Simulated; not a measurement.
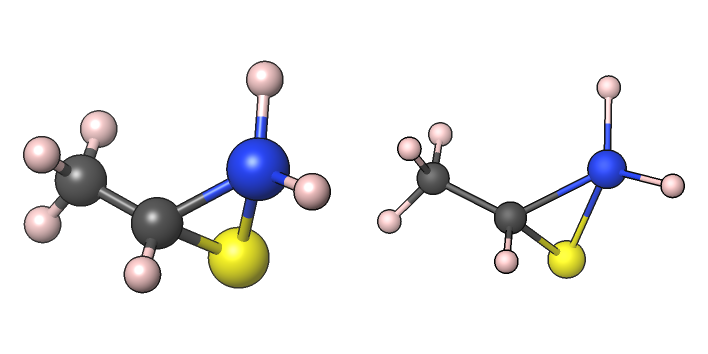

Both panels show the same species. Colours: carbon dark grey, silicon blue, sulfur yellow, hydrogen pink.

The geometry was computed by an optimisation with PBE0-D4/def2-TZVP.

Count the atoms of each element.

Answer. C₂H₆SSi, 10 atoms: 2 carbon, 6 hydrogen, 1 sulfur and 1 silicon.

Which point group does it belong to?

Answer. C1.

Describe its rings.

Answer. Independent rings (smallest set): 1 of 3 members.

Count the bonded pairs by element.

Answer. 4 C–H, 2 Si–H, 1 C–C, 1 C–Si, 1 S–Si, 1 C–S.

How many atoms are distinct by symmetry?

Answer. 10: 1 C, 1 C, 1 Si, 1 S, 1 H, 1 H, 1 H, 1 H, 1 H, 1 H.

More results for the same structure follow; atom numbers are the same in all pictures, views and colours differ.

**Geometry**

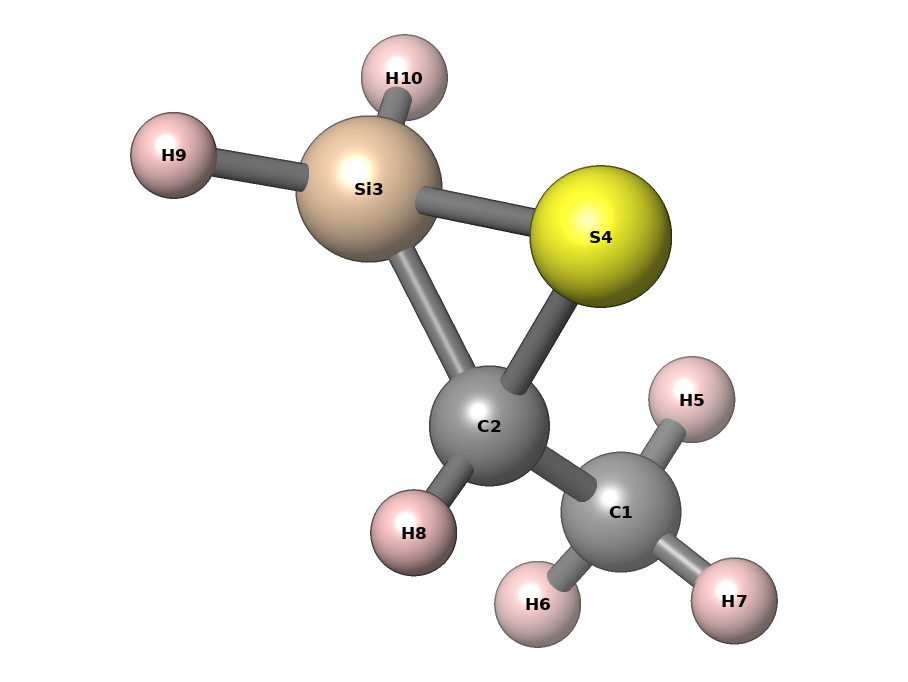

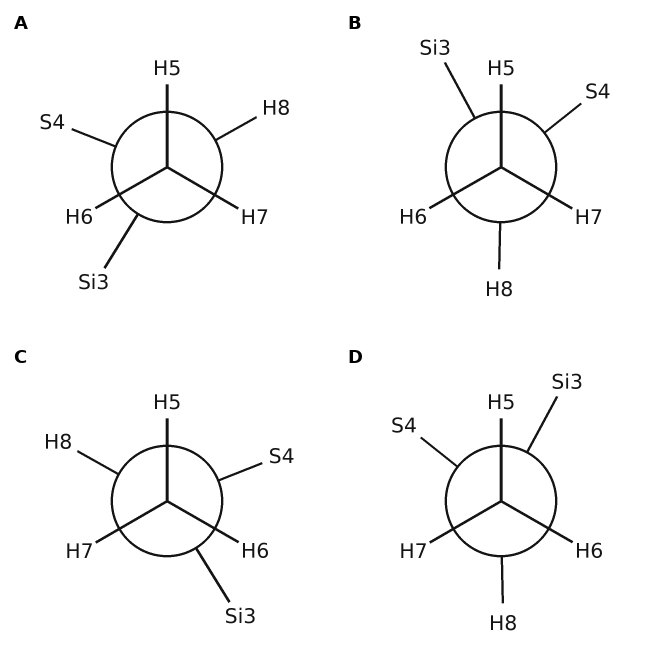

Distant atoms are faded towards the background colour. Bonds that would overlap in a projection are set slightly apart.

Which Newman projection shows the view along C1–C2, with C1 in front?

Answer. D. The torsion angle H5–C1–C2–S4 is −52°, synclinal (gauche).

**Vibrations**

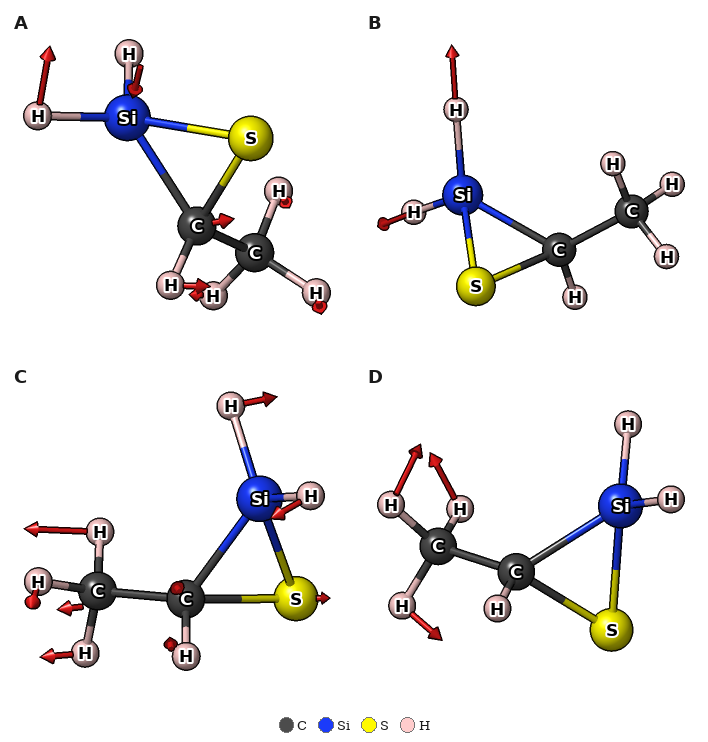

4 normal modes of one molecule or complex, as arrows. Harmonic vibrations computed with RKS PBE0-D4/def2-TZVP at a stationary point of the same level.

Match the panels to the wavenumbers 302 cm⁻¹, 545 cm⁻¹, 1474 cm⁻¹, 2245 cm⁻¹.

Answer. A: 545 cm⁻¹
B: 2245 cm⁻¹, in-phase stretching of 2 Si–H bonds
C: 302 cm⁻¹
D: 1474 cm⁻¹, H–C–H bending

**Electronic properties**

Properties computed with RKS PBE0-D4/def2-SVP.

What does the calculation give?

- HOMO energy (Kohn–Sham orbital): −6.84 eV
- LUMO energy (Kohn–Sham orbital): −0.05 eV
- HOMO–LUMO gap: 6.79 eV
- dispersion correction: −18.9 kJ/mol

**Charges**

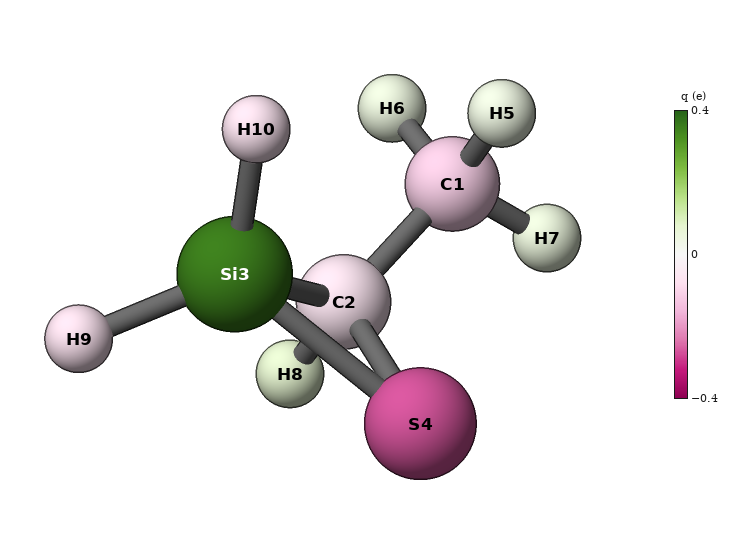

Atoms are coloured by their Mulliken charges. Method: RKS r2SCAN-D4/def2-TZVPP.

Give the Mulliken charges atom by atom.

```csv
atom,value (e)
C1,−0.11
C2,−0.06
Si3,0.35
S4,−0.27
H5,0.04
H6,0.05
H7,0.05
H8,0.08
H9,−0.07
H10,−0.06
```

Mulliken values depend strongly on the basis set and can even reverse the polarity of a bond.

Wall-clock times with 10 atoms in the input: PBE0-D4/def2-SVP single point, 1.4 s; r2SCAN-D4/def2-TZVPP single point, 7.5 s; PBE0-D4/def2-TZVP relaxation, 35 s; PBE0-D4/def2-TZVP vibrational analysis, 3.2 min. They ran on 2 threads of Arm Neoverse V1. Launch command: `dft run in.yaml --threads 2 --pin off --events-out ev --progress --plain --max-ram 4352MiB`. Each time covers all that its run computed. The hosts were shared, and the program was a development build.
